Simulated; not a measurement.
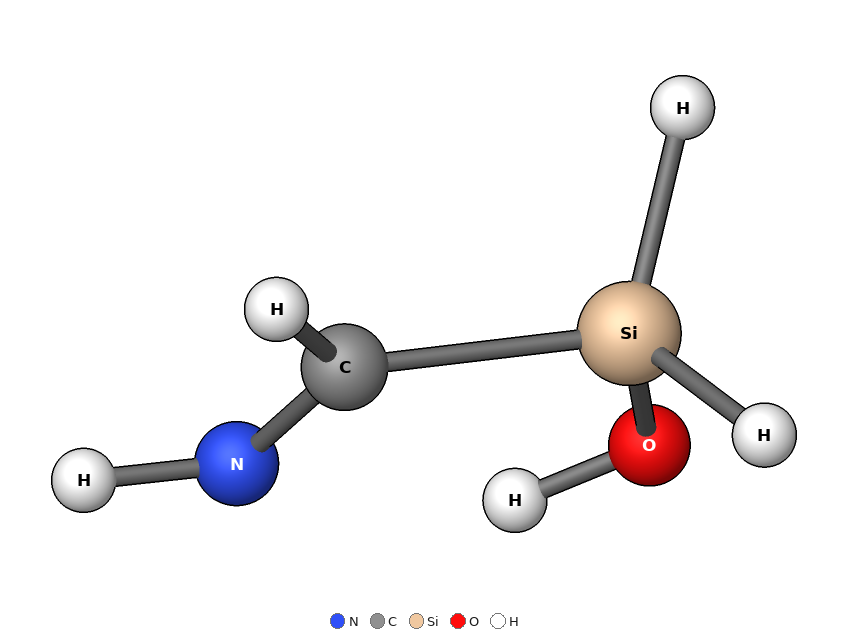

Harmonic vibrations computed with RKS PBE0-D4/def2-TZVP at a stationary point of the same level.

> How many imaginary frequencies does it have?

A minimum: no imaginary frequency, and the lowest mode lies at 141 cm⁻¹.

> List the wavenumbers.

21 modes: 141, 188, 429, 439, 470, 651, 712, 770, 828, 922, 981, 998, 1147, 1185, 1395, 1676, 2216, 2223, 3016, 3444, 3755 cm⁻¹.

The PBE0-D4/def2-TZVP vibrational analysis behind this (9 atoms in its input) took 2 min of wall time on 2 threads of Arm Neoverse V2. The host was shared with other jobs. The program was a development build.
